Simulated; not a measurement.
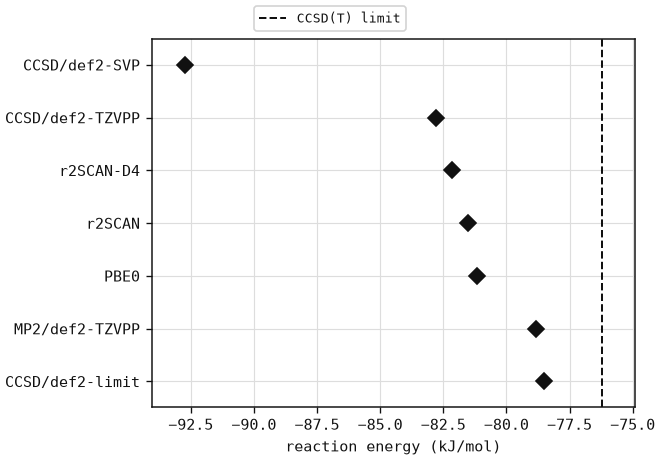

Electronic reaction energy of CH₅ClOSi (C[SiH](O)Cl) + SbN₂H₅ ([NH2][SbH][NH2]) → CH₆ClNOSi (C[Si](N)(O)Cl) + SbNH₄ ([NH2][SbH2]) (SMILES in brackets) at several levels (functionals in def2-TZVPP unless a basis is named), isolated molecules at PBE0-D4 triple-zeta geometries, minima by their frequencies, no zero-point or thermal terms. The line is frozen-core CCSD(T) at the basis limit (MP2 extrapolated from triple and quadruple zeta, plus CCSD(T) less MP2 in a smaller set). No dispersion term is added to r2SCAN and PBE0. The distance of CCSD/def2-SVP, CCSD/def2-TZVPP and MP2/def2-TZVPP to the limit includes basis error. Core potentials past Kr. The limit lies 4.3 kJ/mol from CCSD(T)/def2-TZVPP, so the line itself is uncertain by a part of that.

### What range do the values span, the line included?

From −92.7 kJ/mol (CCSD/def2-SVP) to −76.2 kJ/mol (CCSD(T) limit).

### Give the values.

```tsv
level	kJ/mol	less CCSD(T) limit
CCSD/def2-SVP	−92.7	−16.5
CCSD/def2-TZVPP	−82.8	−6.6
r2SCAN-D4	−82.2	−5.9
r2SCAN	−81.5	−5.3
PBE0	−81.2	−4.9
MP2/def2-TZVPP	−78.8	−2.6
CCSD/def2-limit	−78.5	−2.3
CCSD(T) limit	−76.2	0.0
```

Caveats: outer-core shells are correlated without core-valence functions, which makes the correlated values less sure; spin-orbit coupling is left out, and with Sb it can shift these values.
